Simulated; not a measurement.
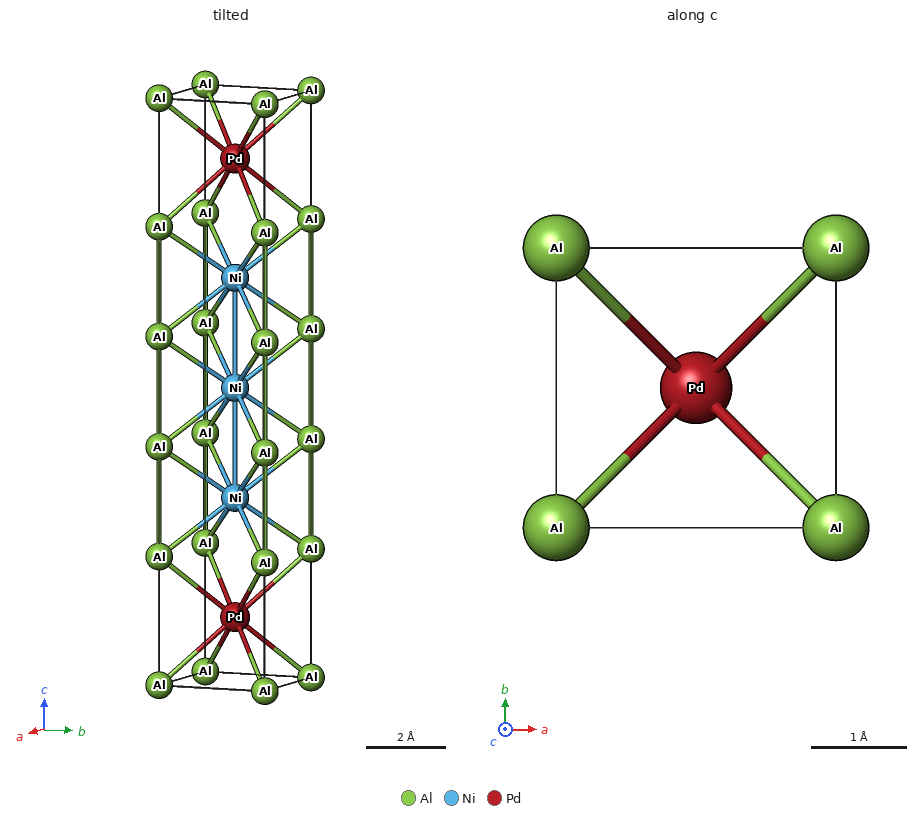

An orthographic ball-and-stick view of the structure, slightly off an axis and along the c axis. Atoms at the boundary of the conventional unit cell (the box) are drawn once for each face, edge or corner they touch. Cell: a = 2.94 Å, b = 2.94 Å, c = 15.11 Å, α = 90.00°, β = 90.00°, γ = 90.00°.

The cell started as a structure type filled with these elements by a generator (whether the compound takes this form wasn't checked). Earlier steps of the study, as a rule a relaxation of our own, may have changed the cell and positions, so they can lie some per cent off the listed ones. It was run through an electronic-structure code as a DFT input.

Question: What can be read from this drawing?

Answer: Its composition is Al₅Ni₃Pd₂. The lattice is primitive tetragonal and the space group P4/mmm (No. 123). It has 10 atoms to the cell (5 Al, 3 Ni, 2 Pd). Coordination numbers (contacts within bonding distance): Al 8 to 10 (mean 9.2), Ni 9 to 10 (mean 9.3) and Pd 12.

The numbers come from an electronic-structure code, DFT PBE, scalar-relativistic, plane waves, PAW, using an energy cutoff of 420 eV, a 14×14×4 mesh of k-points, Gaussian smearing of 0.1 eV, no spin polarisation (a spin-restricted run, not always the ground state).

Question: Predict the gap.

Answer: A metal: bands cross the Fermi level.

Question: What net charge does each kind of atom have (Bader)?

Answer: Al +1.63 to +1.68 e; Ni -1.66 to -1.61 e; Pd -1.63 e.

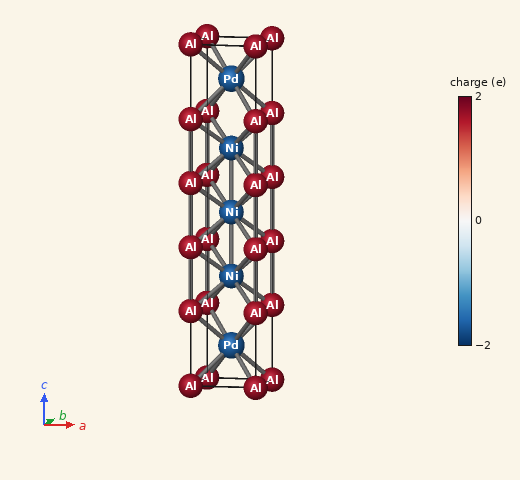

The atoms coloured by those charges. The run's cell of 10 atoms is drawn.

Question: Is the structure in equilibrium?

Answer: Yes. All forces vanish to within 0.01 eV/Å. The pressure is 0.0 GPa, close to zero.

The PBE single point behind this (10 atoms in its input) took 1.9 min of wall time on 4 threads of Intel Xeon at 2.5 GHz (Skylake/Cascade Lake), with a peak memory of 1.3 GiB. The command was `dft run input.yaml --threads 4 --pin off --max-ram 8192MiB --backend cpu --events-out ev --progress --plain --runs-dir out`. The host was shared, so the time is rough. The program was a development build.
